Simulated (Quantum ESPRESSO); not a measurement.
# Atoms in SnI₂

SnI₂, cubic, space group Fm3̄m (No. 225), with a = 7.690 Å. This is the relaxed structure, by PBEsol in Quantum ESPRESSO.

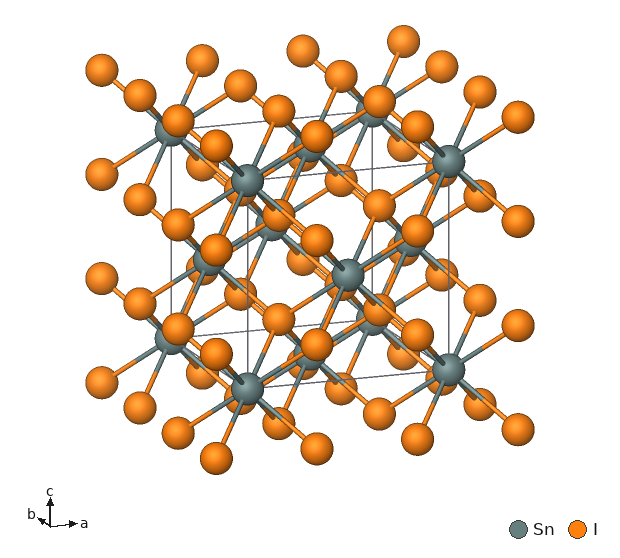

The frame is the conventional cell. Atoms beyond the cell are drawn where they complete the neighbours of those inside.

## Questions

1. How many I atoms surround each Sn, and how are they arranged?
2. And seen from I: to which atoms is it bound?
3. Which formula do these two numbers give?

## Answers

1. Eight I, at the corners of a regular cube, 3.33 Å away.
2. To four Sn.
3. Each Sn has 8 bonds to I and each I has 4 to Sn, so there are 8/4 = 2 I for each Sn: SnI₂.

The structure was constructed for the calculation and doesn't come from an experiment.

Cost of the run (Quantum ESPRESSO's pw.x, cell relaxation, PBEsol, SnI2, 3 atoms, k-mesh 6×6×6, cutoff 72 Ry): 89 s of wall time on 4 MPI ranks of Arm Neoverse V1, shared host.

[This study's Quantum ESPRESSO runs used version 7.5.]
